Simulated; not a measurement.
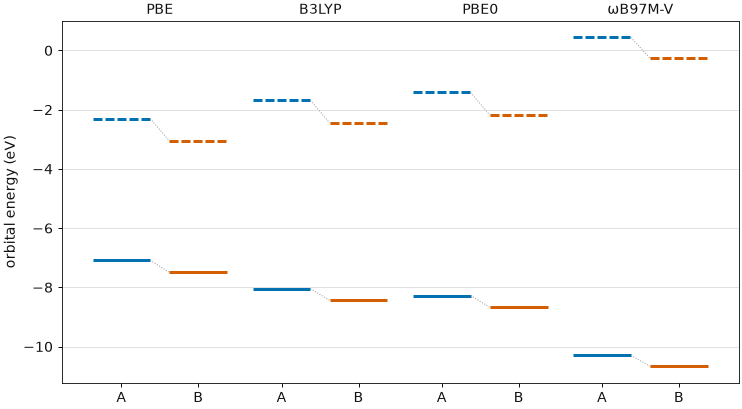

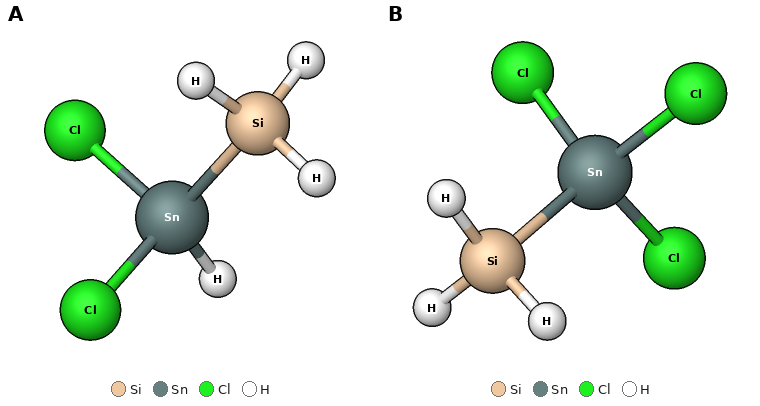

One change: A, SnSiH₄Cl₂ (SMILES [SiH3][SnH]([Cl])[Cl]), becomes B, SnSiH₃Cl₃ (SMILES [SiH3][Sn]([Cl])([Cl])[Cl]). H on Sn is replaced by Cl. HOMO (solid) and LUMO (dashed) computed in def2-TZVPP at PBE0-D4/def2-TZVP geometries, both minima by their frequencies, gas phase. Empty levels above zero depend strongly on the basis.

> What does the change do to HOMO and LUMO?

PBE: the HOMO falls by 0.41 eV, the LUMO falls by 0.75 eV, and the separation goes from 4.78 to 4.44 eV. B3LYP: the HOMO falls by 0.39 eV, the LUMO falls by 0.76 eV, and the separation goes from 6.36 to 5.99 eV. PBE0: the HOMO falls by 0.40 eV, the LUMO falls by 0.77 eV, and the separation goes from 6.86 to 6.49 eV. ωB97M-V: the HOMO falls by 0.37 eV, the LUMO falls by 0.70 eV, and the separation goes from 10.74 to 10.40 eV.

> Do the functionals agree on the effect?

They agree on the direction for both levels; the HOMO shift lies between −0.41 and −0.37 eV and the LUMO shift between −0.77 and −0.70 eV, while the separations themselves differ by up to 6.0 eV between functionals.

Known limits of this run: core potentials past krypton; spin-orbit coupling is left out, and with Sn it can shift these values.
